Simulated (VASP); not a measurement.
# In2Bi with LDA: from relaxation to properties, part 2 of 5

What structure and properties does LDA give In2Bi, and how near are they to the measured ones? The start is a cell from a database of measured crystal structures.

VASP 6.6.1; LDA; plane waves and PAW (In_d, Bi_d).

Still holding for the runs below: The k-mesh is coarse for a metal.

So far. Step 2 (Full relaxation (LDA)): It ends with forces that vanish by symmetry and a pressure of -0.02 GPa. The volume lies -4.6 % from that of the database's start, which holds the thermal and zero-point expansion of its experiment. LDA is known to overbind. The relaxed cell has a = 5.308, c = 6.642 Å (conventional setting).

## 3. Second relaxation

A relaxation keeps the plane waves of the cell it began with, so it is repeated from the new cell, on a basis made for it.

INCAR

```
SYSTEM = In2Bi
PREC = Accurate
ENCUT = 400
EDIFF = 1E-06
NELM = 100
ISMEAR = 1
SIGMA = 0.2
LREAL = .FALSE.
ALGO = Normal
GGA = CA
NBANDS = 50
LORBIT = 11
LWAVE = .FALSE.
LCHARG = .FALSE.
KPAR = 4
IBRION = 2
NSW = 60
ISIF = 3
EDIFFG = -0.01
```

POSCAR

```
In2Bi
1.0
    5.3076297636      0.0000000000      0.0000000000
   -2.6538148818      4.5965422091      0.0000000000
    0.0000000000      0.0000000000      6.6421009580
In Bi
4 2
Direct
    0.0000000000      0.0000000000      0.0000000000
    0.0000000000      0.0000000000      0.5000000000
    0.3333333333      0.6666666667      0.7500000000
    0.6666666667      0.3333333333      0.2500000000
    0.3333333333      0.6666666667      0.2500000000
    0.6666666667      0.3333333333      0.7500000000
```

KPOINTS

```
Automatic mesh
0
Gamma
5 5 4
0 0 0
```

PAW data sets: In_d and Bi_d (LDA family, release 64).

The run is started by

```console
$ mpirun -np 4 vasp_std
```

What it wrote:

```text
[... set-up lines as in an earlier step ...]
 entering main loop
       N       E                     dE             d eps       ncg     rms          rms(c)
DAV:   1     0.877289101670E+03    0.87729E+03   -0.34507E+04  1500   0.192E+03
DAV:   2     0.930144070079E+02   -0.78427E+03   -0.77085E+03  1508   0.524E+02
DAV:   3    -0.157815330715E+02   -0.10880E+03   -0.10633E+03  1630   0.220E+02
DAV:   4    -0.218538832836E+02   -0.60724E+01   -0.60144E+01  1742   0.561E+01
DAV:   5    -0.221747479086E+02   -0.32086E+00   -0.32075E+00  2392   0.107E+01    0.498E+00
DAV:   6    -0.220328777637E+02    0.14187E+00   -0.28191E-01  1948   0.576E+00    0.249E+00
DAV:   7    -0.220028772707E+02    0.30000E-01   -0.12353E-01  1952   0.297E+00    0.461E-01
DAV:   8    -0.220004986260E+02    0.23786E-02   -0.16413E-02  2004   0.130E+00    0.178E-01
DAV:   9    -0.220002382946E+02    0.26033E-03   -0.18126E-03  1958   0.428E-01    0.839E-02
DAV:  10    -0.220002386636E+02   -0.36897E-06   -0.22686E-04  2188   0.182E-01    0.499E-02
DAV:  11    -0.220002350246E+02    0.36390E-05   -0.23100E-05  1802   0.426E-02    0.301E-02
DAV:  12    -0.220002328048E+02    0.22198E-05   -0.32997E-05  1732   0.594E-02    0.843E-03
DAV:  13    -0.220002321545E+02    0.65037E-06   -0.31246E-06  1180   0.194E-02
   1 F= -.22000232E+02 E0= -.22001368E+02  d E =-.220002E+02
 curvature:   0.00 expect dE= 0.000E+00 dE for cont linesearch  0.000E+00
 trial: gam= 0.00000 g(F)=  0.136E-46 g(S)=  0.219E-03 ort = 0.000E+00 (trialstep = 0.100E+01)
 search vector abs. value=  0.219E-03
 bond charge predicted
       N       E                     dE             d eps       ncg     rms          rms(c)
DAV:   1    -0.220048026526E+02   -0.45698E-02   -0.12617E-01  1980   0.395E+00    0.410E-01
DAV:   2    -0.220009319981E+02    0.38707E-02   -0.95205E-03  1862   0.115E+00    0.144E-01
DAV:   3    -0.220002985517E+02    0.63345E-03   -0.22482E-03  2084   0.512E-01    0.722E-02
DAV:   4    -0.220002778791E+02    0.20673E-04   -0.12719E-04  1654   0.810E-02    0.148E-02
DAV:   5    -0.220002753961E+02    0.24830E-05   -0.28314E-05  2092   0.515E-02    0.796E-03
DAV:   6    -0.220002757812E+02   -0.38509E-06   -0.15887E-06   890   0.146E-02
   2 F= -.22000276E+02 E0= -.22001370E+02  d E =-.436267E-04
 trial-energy change:   -0.000044  1 .order   -0.000072   -0.000219    0.000076
 step:   0.6071(harm=  0.7429)  dis= 0.00000  next Energy=   -22.000292 (dE=-0.602E-04)
 reached required accuracy - stopping structural energy minimisation
```

Run time: 17 s. Hardware: 4 MPI ranks of AMD EPYC 9R45, shared host; peak memory 0.83 GiB; 61 s of CPU time.

OUTCAR, selected parts (step 3):

```text
  LATTYP: Found a hexagonal cell.
 ALAT       =     5.3076297636
 C/A-ratio  =     1.2514250718

 Found     15 irreducible k-points:

   ENCUT  =  400.0 eV  29.40 Ry    5.42 a.u.   8.66  8.66 10.83*2*pi/ulx,y,z

   NELECT =      82.0000    total number of electrons

 E-fermi :   7.7742

 k-point     1 :       0.0000    0.0000    0.0000
  band No.  band energies     occupation
    ...
     39       5.9709      2.00000
     40       6.0162      2.00000
     41       7.3683      2.01451
     42       7.4910      2.06234
     43       7.4910      2.06234
     44       7.9557     -0.02543
     45       8.2001     -0.01028
     46       9.8245     -0.00000
     47       9.8245     -0.00000
     48      10.3882     -0.00000
    ...

 k-point     2 :       0.2000   -0.0000    0.0000
  band No.  band energies     occupation
    ...
     38       6.0571      2.00000
     39       6.4576      2.00000
     40       6.5114      2.00000
     41       7.0711      2.00001
     42       7.0964      2.00002
     43       8.0747     -0.05505
     44       8.1605     -0.01981
     45       9.5156     -0.00000
     46       9.5241     -0.00000
     47      10.9363     -0.00000
    ...

  Total        0.0368367      0.0368367      0.0304064      0.0000000      0.0000000      0.0000000
  in kB        0.3649793      0.3649793      0.3012669      0.0000000      0.0000000      0.0000000
  external PRESSURE =       0.3437418 kB  Pullay stress =       0.0000000 kB

  energy-cutoff  :      400.00
  volume of cell :      161.71
      direct lattice vectors                 reciprocal lattice vectors
     5.302749198  0.000000000  0.000000000     0.188581425  0.108877536 -0.000000000
    -2.651374599  4.592315515  0.000000000     0.000000000  0.217755073 -0.000000000
     0.000000000  0.000000000  6.640346688     0.000000000  0.000000000  0.150594547

 POSITION                                       TOTAL-FORCE (eV/Angst)
 -----------------------------------------------------------------------------------
      2.65137      4.59232      6.64035         0.000000      0.000000      0.000000
      2.65137      4.59232      3.32017         0.000000     -0.000000      0.000000
     -0.00000      3.06154      4.98026         0.000000     -0.000000     -0.000000
      2.65137      1.53077      1.66009         0.000000      0.000000     -0.000000
     -0.00000      3.06154      1.66009         0.000000      0.000000      0.000000
      2.65137      1.53077      4.98026        -0.000000     -0.000000      0.000000
 -----------------------------------------------------------------------------------
    total drift:                               -0.000000      0.000000     -0.000000

  FREE ENERGIE OF THE ION-ELECTRON SYSTEM (eV)
  ---------------------------------------------------
  free  energy   TOTEN  =       -22.0002757812 eV

  energy  without entropy=      -22.0035585891  energy(sigma->0) =      -22.00137005

 total charge
# of ion       s       p       d       tot
------------------------------------------
    1        1.069   0.416   9.849  11.334
    2        1.069   0.416   9.849  11.334
    3        1.006   0.537   9.855  11.398
    4        1.006   0.537   9.855  11.398
    5        1.525   1.407   9.917  12.849
    6        1.525   1.407   9.917  12.849
--------------------------------------------------
tot          7.199   4.721  59.241  71.161

[... 5 parts as in an earlier step ...]

[... 7 further parts left out ...]
```

Little changed from the start: no atom moved by 0.005 Å and no cell edge by 0.1 %.

This step gave:

```yaml
fermi_energy: 7.774 eV
pressure: 0.03437 GPa
scf_cycles_over_all_ionic_steps: 19
```

It ends with forces that vanish by symmetry and a pressure of 0.03 GPa.

## 4. Single point with fields (LDA)

The relaxed cell gets a fresh self-consistent run, on a basis set for its own volume, to fix the density and to check the remaining stress.

Changes to INCAR since step 3:

```diff
@@ -13,7 +13,5 @@
 LWAVE = .FALSE.
-LCHARG = .FALSE.
-KPAR = 4
-IBRION = 2
-NSW = 60
-ISIF = 3
-EDIFFG = -0.01
+LCHARG = .TRUE.
+ISIF = 2
+LELF = .TRUE.
+LVHAR = .TRUE.
```

Changes to POSCAR since step 3:

```diff
@@ -2,5 +2,5 @@
 1.0
-    5.3076297636      0.0000000000      0.0000000000
-   -2.6538148818      4.5965422091      0.0000000000
-    0.0000000000      0.0000000000      6.6421009580
+    5.3027491976      0.0000000000      0.0000000000
+   -2.6513745988      4.5923155149      0.0000000000
+    0.0000000000      0.0000000000      6.6403466881
 In Bi
```

KPOINTS is that of step 3.

The run is started by

```console
$ mpirun -np 4 vasp_std
```

What it wrote:

```text
[banner, memory and clock lines left out]
running    4 mpi-ranks, on    1 nodes
 distrk:  each k-point on    4 cores,    1 groups
 distr:  one band on    1 cores,    4 groups

 POSCAR found type information on POSCAR InBi
 POSCAR found :  2 types and       6 ions
 LDA part: xc-table for (Slater(with rela. corr.)+CA(PZ))
 , standard interpolation
|                                                                             |
|           W    W    AA    RRRRR   N    N  II  N    N   GGGG   !!!           |
|           W    W   A  A   R    R  NN   N  II  NN   N  G    G  !!!           |
|           W    W  A    A  R    R  N N  N  II  N N  N  G       !!!           |
|           W WW W  AAAAAA  RRRRR   N  N N  II  N  N N  G  GGG   !            |
|           WW  WW  A    A  R   R   N   NN  II  N   NN  G    G                |
|           W    W  A    A  R    R  N    N  II  N    N   GGGG   !!!           |
|                                                                             |
|     The number of bands has been changed from the values supplied in        |
|     The orbitals not found in the WAVECAR file will be initialized with     |
|     random numbers, which is usually adequate. For correlated               |
|     calculations, however, you should redo the groundstate calculation.     |
|     I found NBANDS = 50. Now, NBANDS = 52.                                  |
|                                                                             |

 POSCAR, INCAR and KPOINTS ok, starting setup
 FFT: planning ... GRIDC
 FFT: planning ... GRID_SOFT
 FFT: planning ... GRID
 WAVECAR not read
 entering main loop
       N       E                     dE             d eps       ncg     rms          rms(c)
DAV:   1     0.885808937837E+03    0.88581E+03   -0.34132E+04  1580   0.184E+03
DAV:   2     0.968865643125E+02   -0.78892E+03   -0.77263E+03  1560   0.512E+02
DAV:   3    -0.156297525785E+02   -0.11252E+03   -0.11016E+03  1704   0.217E+02
DAV:   4    -0.218495656664E+02   -0.62198E+01   -0.61791E+01  1816   0.552E+01
DAV:   5    -0.221751904123E+02   -0.32562E+00   -0.32555E+00  2484   0.105E+01    0.496E+00
DAV:   6    -0.220329575331E+02    0.14223E+00   -0.27032E-01  2040   0.552E+00    0.252E+00
DAV:   7    -0.220026433184E+02    0.30314E-01   -0.12061E-01  2044   0.286E+00    0.452E-01
DAV:   8    -0.220003262616E+02    0.23171E-02   -0.16749E-02  2048   0.127E+00    0.172E-01
   1 F= -.22000067E+02 E0= -.22001162E+02  d E =0.328326E-02
```

Run time: 12 s. Hardware: 4 MPI ranks; peak memory 0.51 GiB; 40 s of CPU time.

From OUTCAR (step 4):

```text
  LATTYP: Found a hexagonal cell.
 ALAT       =     5.3027491976
 C/A-ratio  =     1.2522460408

 Found     15 irreducible k-points:

   k-points           NKPTS =     15   k-points in BZ     NKDIM =     15   number of bands    NBANDS=     52

   ENCUT  =  400.0 eV  29.40 Ry    5.42 a.u.   8.65  8.65 10.83*2*pi/ulx,y,z

   NELECT =      82.0000    total number of electrons

 E-fermi :   7.7742

 k-point     1 :       0.0000    0.0000    0.0000
  band No.  band energies     occupation
    ...
     39       5.9709      2.00000
     40       6.0164      2.00000
     41       7.3682      2.01448
     42       7.4911      2.06235
     43       7.4911      2.06235
     44       7.9559     -0.02556
     45       8.2002     -0.01028
     46       9.8246     -0.00000
     47       9.8246     -0.00000
     48      10.3882     -0.00000
    ...

 k-point     2 :       0.2000    0.0000    0.0000
  band No.  band energies     occupation
    ...
     38       6.0571      2.00000
     39       6.4576      2.00000
     40       6.5115      2.00000
     41       7.0712      2.00001
     42       7.0964      2.00002
     43       8.0748     -0.05507
     44       8.1606     -0.01980
     45       9.5157     -0.00000
     46       9.5242     -0.00000
     47      10.9364     -0.00000
    ...

  Total        0.0405043      0.0405043      0.0231312      0.0000000     -0.0000000      0.0000000
  in kB        0.4013173      0.4013173      0.2291840      0.0000000     -0.0000000      0.0000000
  external PRESSURE =       0.3439395 kB  Pullay stress =       0.0000000 kB

  energy-cutoff  :      400.00
  volume of cell :      161.71
      direct lattice vectors                 reciprocal lattice vectors
     5.302749198  0.000000000  0.000000000     0.188581425  0.108877536  0.000000000
    -2.651374599  4.592315515  0.000000000     0.000000000  0.217755073  0.000000000
     0.000000000  0.000000000  6.640346688     0.000000000  0.000000000  0.150594547

 POSITION                                       TOTAL-FORCE (eV/Angst)
 -----------------------------------------------------------------------------------
      0.00000      0.00000      0.00000         0.000000      0.000000     -0.000000
      0.00000      0.00000      3.32017         0.000000      0.000000     -0.000000
     -0.00000      3.06154      4.98026         0.000000      0.000000     -0.000000
      2.65137      1.53077      1.66009        -0.000000      0.000000     -0.000000
     -0.00000      3.06154      1.66009         0.000000     -0.000000      0.000000
      2.65137      1.53077      4.98026        -0.000000      0.000000      0.000000
 -----------------------------------------------------------------------------------
    total drift:                               -0.000000      0.000000     -0.000000

  FREE ENERGIE OF THE ION-ELECTRON SYSTEM (eV)
  ---------------------------------------------------
  free  energy   TOTEN  =       -22.0000671168 eV

  energy  without entropy=      -22.0033503765  energy(sigma->0) =      -22.00116154

 total charge
# of ion       s       p       d       tot
------------------------------------------
    1        1.068   0.416   9.849  11.334
    2        1.068   0.416   9.849  11.334
    3        1.006   0.537   9.855  11.398
    4        1.006   0.537   9.855  11.398
    5        1.525   1.408   9.917  12.849
    6        1.525   1.408   9.917  12.849
--------------------------------------------------
tot          7.199   4.721  59.241  71.161

[... 4 parts as in an earlier step ...]

[... 6 further parts left out ...]
```

Numbers from this step:

* SCF cycles: 12
* bands: 52
* pressure: 0.03439 GPa

Valence electrons inside each PAW sphere by angular momentum. Sphere charges, by row:

```csv
atom,s (e),p (e),d (e),tot (e)
In1,1.068,0.416,9.849,11.33
In2,1.068,0.416,9.849,11.33
In3,1.006,0.537,9.855,11.4
In4,1.006,0.537,9.855,11.4
Bi5,1.525,1.408,9.917,12.85
Bi6,1.525,1.408,9.917,12.85
```

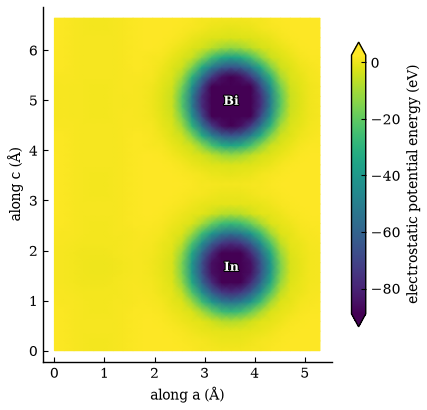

Electrostatic potential energy in the ac plane at fractional y = 0.333, with atoms of In and Bi within 0.2 Å of it. With pseudopotentials it is smooth inside the atoms' cores, unlike the true potential.

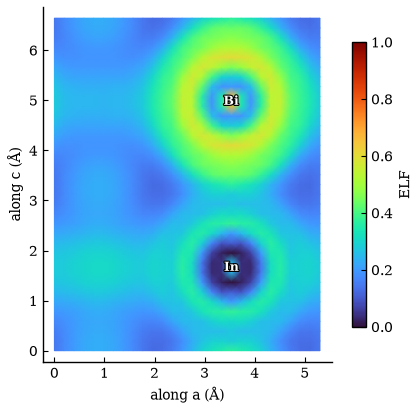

ELF in the ac plane at fractional y = 0.333, with atoms of In and Bi within 0.2 Å of it. It is the smooth field of the valence electrons, not physical close to the nuclei.

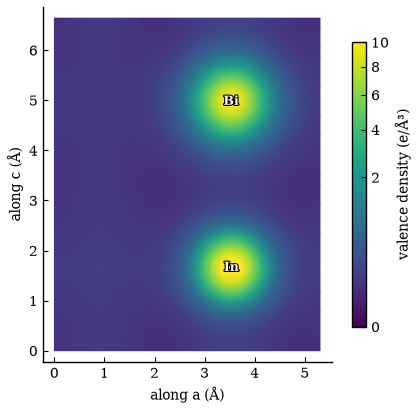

Valence density in the ac plane at fractional y = 0.333, with atoms of In and Bi within 0.2 Å of it. It is the smooth field of the valence electrons, not physical close to the nuclei. The colour scale is stretched toward low values.

In this run the pressure is 0.03 GPa, small enough to go on.

[end of part 2 of 5]

[Lines on the potential files, build, host, timing and source positions are cut from VASP's logs without a mark.]

[Logs are printed without paths, hosts, clocks, repeated set-up lines and the standing remarks that a program may print on its own settings, such as how far it seeks lower states.]

[Hosts, paths, dates, database ids (printed as entryN), source tags and the programs' standing remarks are cut or masked in the printed files.]

[A measured line is paired with the nearest computed mode of its activity, which favours agreement.]

[In band tables of VASP the shares of atoms and orbitals are scaled to a sum of 1 inside the atoms' spheres.]
